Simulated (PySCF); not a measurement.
# C₄H₁₁NSi₂: a tour of settings

Which settings matter for C₄H₁₁NSi₂ (`C/N=C/[SiH]1C[SiH2]C1`), and how do bad ones show?

The runs use PySCF 2.14.0, with density-fitted response routines of our own; the level of theory stands in each step. All values are computed, except where a source is named. Atoms are numbered from 0 throughout.

### Step 1. The starting structure

18 atoms, charge 0, multiplicity 1; geometry from: GFN2-xTB.

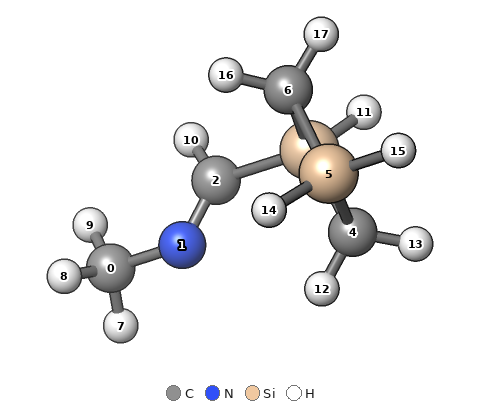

The starting geometry (carbon grey, nitrogen blue, silicon light orange, hydrogen white), atoms numbered.

### Step 2. NMR shieldings: wB97X-D/STO-3G

Job settings and geometry (Å):

```
{"job": {"kind": "nmr", "xc": "wB97X-D", "basis": "STO-3G", "pop": true}, "charge": 0, "multiplicity": 1}
C      2.985285    -1.254269    -0.601655
N      1.606137    -0.945433    -0.395948
C      1.246003    -0.191541     0.543681
Si    -0.580484     0.228791     0.768816
C     -1.756580    -0.784255    -0.350470
Si    -2.249891     0.770717    -1.358280
C     -1.112770     1.800643    -0.201866
H      3.101626    -2.338456    -0.564312
H      3.262221    -0.928366    -1.605601
H      3.657368    -0.787044     0.133503
H      1.988879     0.247984     1.233562
H     -0.874898     0.251342     2.210477
H     -1.255214    -1.555935    -0.926460
H     -2.578703    -1.263493     0.173520
H     -1.837345     0.760063    -2.762726
H     -3.668580     1.130904    -1.265978
H     -0.305441     2.325546    -0.705641
H     -1.636373     2.539120     0.398961
```

With the program's defaults for keys left out, this is: GIAO wB97X-D/STO-3G NMR shielding, non-relativistic, gas phase.

Command:

```bash
OMP_NUM_THREADS=1 python probes_run.py task.json out
```

The driver reads the jobs from task.json and runs them one after another.

What it wrote:

```text
coarse grid: 15480 points
cycle   1  E = -783.3896363365  dE =  5.336e-01  |g| = 4.428e-01  |ddm| = 5.197e+00
cycle   2  E = -783.4079324826  dE = -1.830e-02  |g| = 4.240e-01  |ddm| = 1.096e+00
cycle   3  E = -783.4578257661  dE = -4.989e-02  |g| = 4.950e-02  |ddm| = 5.161e-01
cycle   4  E = -783.4585675420  dE = -7.418e-04  |g| = 2.047e-02  |ddm| = 8.314e-02
cycle   5  E = -783.4586950260  dE = -1.275e-04  |g| = 3.328e-03  |ddm| = 3.213e-02
cycle   6  E = -783.4586992479  dE = -4.222e-06  |g| = 6.912e-04  |ddm| = 5.845e-03
final grid: 138768 points
cycle   7  E = -783.4170734548  dE = -1.155e-04  |g| = 3.835e-03  |ddm| = 3.252e-02
cycle   8  E = -783.4170777563  dE = -4.301e-06  |g| = 2.342e-03  |ddm| = 9.298e-03
cycle   9  E = -783.4170793008  dE = -1.545e-06  |g| = 7.163e-04  |ddm| = 3.564e-03
cycle  10  E = -783.4170794495  dE = -1.487e-07  |g| = 2.989e-04  |ddm| = 1.283e-03
cycle  11  E = -783.4170794757  dE = -2.621e-08  |g| = 3.962e-05  |ddm| = 4.187e-04
cycle  12  E = -783.4170794764  dE = -6.214e-10  |g| = 6.505e-06  |ddm| = 7.155e-05
converged SCF energy = -783.4170794764

GIAO shielding tensors (ppm)
atom      isotropic    diamagn.    paramagn.     s11        s22        s33       span
  0 C      189.127     244.425     -55.298    165.897    179.550    221.933     56.036
  1 N       -8.222     320.372    -328.595   -389.886     31.080    334.139    724.025
  2 C      102.889     258.624    -155.734     27.782     95.745    185.141    157.359
  3 Si     532.296     872.092    -339.796    492.137    512.541    592.210    100.073
  4 C      237.096     250.961     -13.865    222.956    239.397    248.936     25.980
  5 Si     543.954     869.666    -325.712    491.257    525.120    615.485    124.228
  6 C      235.497     251.003     -15.506    221.217    236.684    248.592     27.375
  7 H       29.554      29.248       0.306     25.652     28.177     34.835      9.183
  8 H       29.560      29.959      -0.398     25.706     28.375     34.600      8.894
  9 H       30.386      30.079       0.308     27.499     27.824     35.835      8.336
 10 H       25.551      34.047      -8.495     23.853     25.485     27.316      3.463
 11 H       30.299      33.241      -2.943     26.633     27.223     37.040     10.407
 12 H       32.615      33.788      -1.173     26.684     29.195     41.965     15.281
 13 H       32.986      31.476       1.510     28.078     28.988     41.892     13.814
 14 H       30.883      32.313      -1.430     27.209     27.962     37.477     10.268
 15 H       30.883      30.319       0.564     27.289     27.726     37.635     10.346
 16 H       33.155      33.581      -0.427     28.536     29.536     41.392     12.856
 17 H       32.916      31.230       1.687     28.343     28.500     41.905     13.562
```

Wall time 24 s (1 thread, shared host).

Shifts follow as δ = σ(reference) − σ, with reference shieldings (ppm) from runs at the same level and on the same kind of geometry: 1H TMS 33.12, 13C TMS 236.4, 29Si TMS 514.3, 15N NH3 295.3. The references are single molecules in the gas phase, so shifts against H2O, NH3 or PH3 are not on the usual liquid scales. Atoms listed in one row are averaged.

| atoms | environment | σ (ppm) | δ (ppm) |
| --- | --- | --- | --- |
| C2 | C=N carbon | 102.9 | 133.5 |
| C0 | methyl carbon bonded to N | 189.1 | 47.2 |
| C4, C6 | sp3 CH2 bonded to 2 Si | 236.3 | 0.1 |
| H10 | hydrogen on a C=N carbon | 25.55 | 7.57 |
| H7, H8, H9 | hydrogen on a methyl carbon bonded to N | 29.83 | 3.29 |
| H11 | hydrogen on a silicon bonded to 3 C, in a 4-membered ring | 30.30 | 2.83 |
| H14 | hydrogen on a silicon bonded to 2 C, in a 4-membered ring | 30.88 | 2.24 |
| H15 | hydrogen on a silicon bonded to 2 C, in a 4-membered ring | 30.88 | 2.24 |
| H12, H16 | hydrogen on an sp3 CH2 bonded to 2 Si | 32.88 | 0.24 |
| H13, H17 | hydrogen on an sp3 CH2 bonded to 2 Si | 32.95 | 0.17 |
| N1 | imine nitrogen | -8.2 | 303.6 |
| Si3 | silicon bonded to 3 C, H, in a 4-membered ring | 532.3 | -18.0 |
| Si5 | silicon bonded to 2 C, 2 H, in a 4-membered ring | 544.0 | -29.7 |

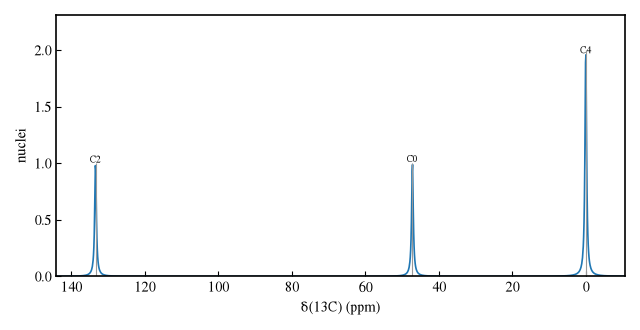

13C lines at the computed shifts, without couplings. Lines are broadened to a width of 0.53 ppm (Lorentzian).

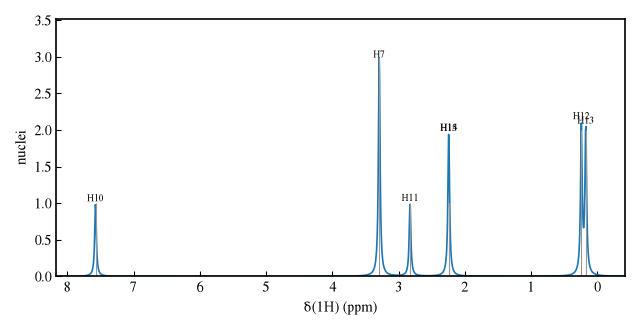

1H lines at the computed shifts, without couplings. Lines are broadened to a width of 0.03 ppm (Lorentzian).

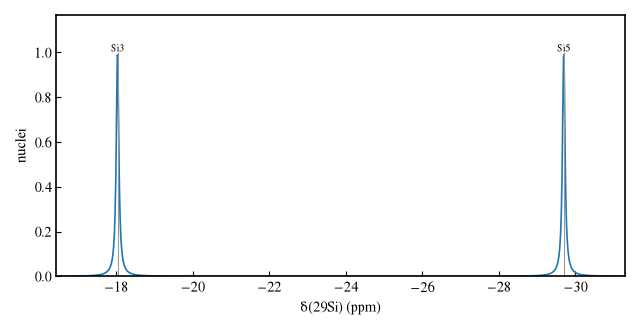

29Si lines at the computed shifts, without couplings. Lines are broadened to a width of 0.08 ppm (Lorentzian).

Charges from the same density, by scheme (e):

| atoms | Mulliken | IAO | Hirshfeld | ESP fit |
| --- | --- | --- | --- | --- |
| C0 | -0.16 | -0.33 | 0.02 | -0.37 |
| N1 | -0.24 | -0.18 | -0.18 | -0.27 |
| C2 | -0.14 | -0.27 | -0.04 | 0.25 |
| Si3 | 0.68 | 0.87 | 0.40 | 0.17 |
| C4, C6 | -0.46 | -0.75 | -0.19 | -0.20 |
| Si5 | 0.60 | 0.77 | 0.37 | 0.36 |

Mulliken charges:

C0 -0.16; N1 -0.24; C2 -0.14; Si3 0.68; C4 -0.46; Si5 0.60; C6 -0.46; H7 0.10; H8 0.10; H9 0.07; H10 0.05; H11 -0.13; H12 0.07; H13 0.06; H14 -0.13; H15 -0.13; H16 0.06; H17 0.06

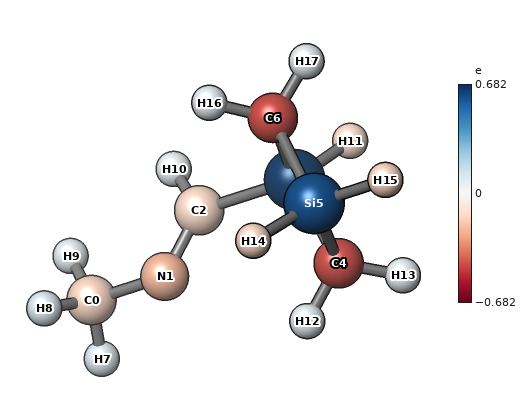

Mulliken charges, as colours on the atoms.

Mayer bond orders: C0–N1 1.00, N1–C2 1.95, C2–Si3 0.86, Si3–C4 0.91, C4–Si5 0.92, Si5–C6 0.91, C6–Si3 0.90.

Ring of atoms Si3, C4, Si5, C6: NICS(0) -2.1, NICS(1) -1.0, NICS(1)zz 5.5 ppm.

### Step 3. J couplings: PBE0/LANL2DZ

Same as in step 2 but for these lines:

```diff
@@ -1,2 +1,2 @@
-{"job": {"kind": "nmr", "xc": "wB97X-D", "basis": "STO-3G", "pop": true}, "charge": 0, "multiplicity": 1}
+{"job": {"kind": "j", "xc": "PBE0", "basis": "LANL2DZ", "scf": {"diis": false, "max_cycle": 72}}, "charge": 0, "multiplicity": 1}
 C      2.985285    -1.254269    -0.601655
```

Level: PBE0/LANL2DZ indirect spin-spin coupling, non-relativistic, gas phase.

What it wrote:

```text
final grid: 138768 points
cycle   1  E = -221.0177062758  dE = -2.360e+00  |g| = 7.391e-01  |ddm| = 4.659e+00
cycle   2  E = -220.9788038247  dE =  3.890e-02  |g| = 9.104e-01  |ddm| = 2.341e+00
cycle   3  E = -220.6939992022  dE =  2.848e-01  |g| = 1.412e+00  |ddm| = 2.471e+00
cycle   4  E = -219.5549742847  dE =  1.139e+00  |g| = 2.448e+00  |ddm| = 5.374e+00
cycle   5  E = -216.0790548461  dE =  3.476e+00  |g| = 4.071e+00  |ddm| = 8.203e+00
cycle   6  E = -197.2843902565  dE =  1.879e+01  |g| = 5.294e+00  |ddm| = 2.390e+01
cycle   7  E = -115.7947742881  dE =  8.149e+01  |g| = 6.825e+00  |ddm| = 1.245e+02
cycle   8  E = -97.4524843413  dE =  1.834e+01  |g| = 6.954e+00  |ddm| = 1.304e+02
cycle   9  E = -101.4588138650  dE = -4.006e+00  |g| = 5.955e+00  |ddm| = 8.379e+01
cycle  10  E = -87.9275108110  dE =  1.353e+01  |g| = 6.977e+00  |ddm| = 8.814e+01
[... 52 cycles left out ...]
cycle  63  E = -102.0200120789  dE = -1.736e+01  |g| = 6.112e+00  |ddm| = 8.651e+01
cycle  64  E = -84.6637450342  dE =  1.736e+01  |g| = 7.112e+00  |ddm| = 8.651e+01
cycle  65  E = -102.0200120789  dE = -1.736e+01  |g| = 6.112e+00  |ddm| = 8.651e+01
cycle  66  E = -84.6637450342  dE =  1.736e+01  |g| = 7.112e+00  |ddm| = 8.651e+01
cycle  67  E = -102.0200120789  dE = -1.736e+01  |g| = 6.112e+00  |ddm| = 8.651e+01
cycle  68  E = -84.6637450342  dE =  1.736e+01  |g| = 7.112e+00  |ddm| = 8.651e+01
cycle  69  E = -102.0200120789  dE = -1.736e+01  |g| = 6.112e+00  |ddm| = 8.651e+01
cycle  70  E = -84.6637450342  dE =  1.736e+01  |g| = 7.112e+00  |ddm| = 8.651e+01
cycle  71  E = -102.0200120789  dE = -1.736e+01  |g| = 6.112e+00  |ddm| = 8.651e+01
cycle  72  E = -84.6637450342  dE =  1.736e+01  |g| = 7.112e+00  |ddm| = 8.651e+01
SCF not converged, last energy = -84.6637450342
```

Run time: 72 s. Hardware: 1 thread, shared host.

Diagnosis: The SCF swings between two densities 17.36 Eh apart: plain iteration without DIIS overshoots. The remedy is to turn DIIS on. Numbers printed on the way are no properties of the molecule.

### Step 4. TDDFT and polarisability: PBE0/6-31G-J

Same as in step 3 but for these lines:

```diff
@@ -1,2 +1,2 @@
-{"job": {"kind": "j", "xc": "PBE0", "basis": "LANL2DZ", "scf": {"diis": false, "max_cycle": 72}}, "charge": 0, "multiplicity": 1}
+{"job": {"kind": "uv", "xc": "PBE0", "basis": "6-31G-J", "nstates": 3, "ntriplets": 5, "tda": true, "scf": {"guess": "random", "max_cycle": 79}}, "charge": 0, "multiplicity": 1}
 C      2.985285    -1.254269    -0.601655
```

Method: PBE0/6-31G-J.

What it wrote:

```text
KeyError: 'Element si (Z=14) not found in basis 6-31G-J version 0'
```

Wall time 0.1 s (1 thread, shared host).

Why it failed: The basis 6-31G-J has no functions for an element of the molecule, so the input was refused before any integral. Cure: choose a basis that covers all elements.

### Step 5. Outcome

| quantity | value |
| --- | --- |
| 13C shifts against TMS (wB97X-D/STO-3G) | 133.5, 47.2, 0.1 ppm |
| 1H shifts against TMS (wB97X-D/STO-3G) | 7.57, 3.29, 2.83, 2.24, 2.24, 0.24, 0.17 ppm |
| 15N shifts against NH3 (wB97X-D/STO-3G) | 303.6 ppm |
| 29Si shifts against TMS (wB97X-D/STO-3G) | -18.0, -29.7 ppm |
| property runs in this session | 3, of which 2 failed and 1 gave unsound results |

What this shows: Single values in the summary come from the first run of each kind that ended normally (wB97X-D/STO-3G), which need not be the best level. A minimal basis gives no usable values, so read them as a test of settings alone. At wB97X-D/STO-3G: Shielding is most anisotropic at N1 (span 724 ppm, paramagnetic term -329 ppm).
